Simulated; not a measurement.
# Counting the atoms in a cell of PbO

PbO in the orthorhombic space group C222₁, a = 4.758 Å, b = 5.936 Å and c = 5.698 Å. The picture shows the structure after relaxing cell and atoms with PBEsol.

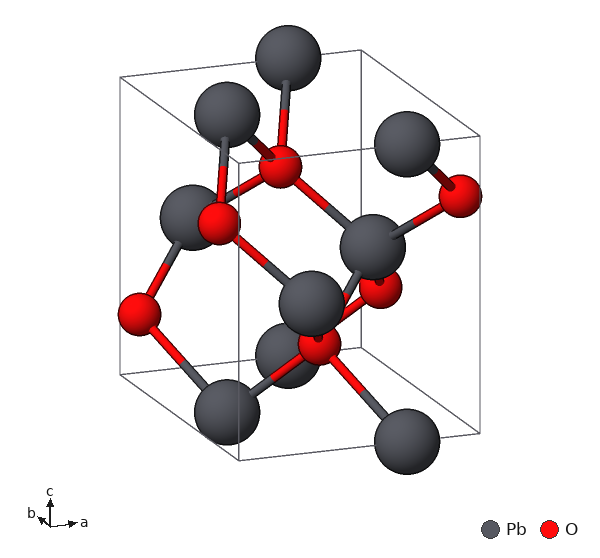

The picture shows more atoms than one cell owns: a corner is shared by eight cells, an edge by four and a face by two. That gives:

| element | place | drawn | share of each | atoms |
| --- | --- | --- | --- | --- |
| Pb | on an edge | 4 | 1/4 | 1 |
| Pb | on a face | 4 | 1/2 | 2 |
| Pb | inside | 1 | 1 | 1 |
| O | on a face | 4 | 1/2 | 2 |
| O | inside | 2 | 1 | 2 |

So the cell holds 4 Pb and 4 O, which is four formula units of PbO.

Its volume is 160.91 Å³ and the atoms in it weigh 892.80 u, so the density is 892.80 × 1.6605 / 160.91 = 9.21 g/cm³.

This arrangement was built for the calculation; it isn't taken from a measured crystal.

Cost of the run (cell relaxation, PBEsol, PbO, 4 atoms, k-mesh 8×8×6, cutoff 420 eV): 15 s of wall time on 4 threads of Intel Xeon 6975P-C (Granite Rapids), shared host.
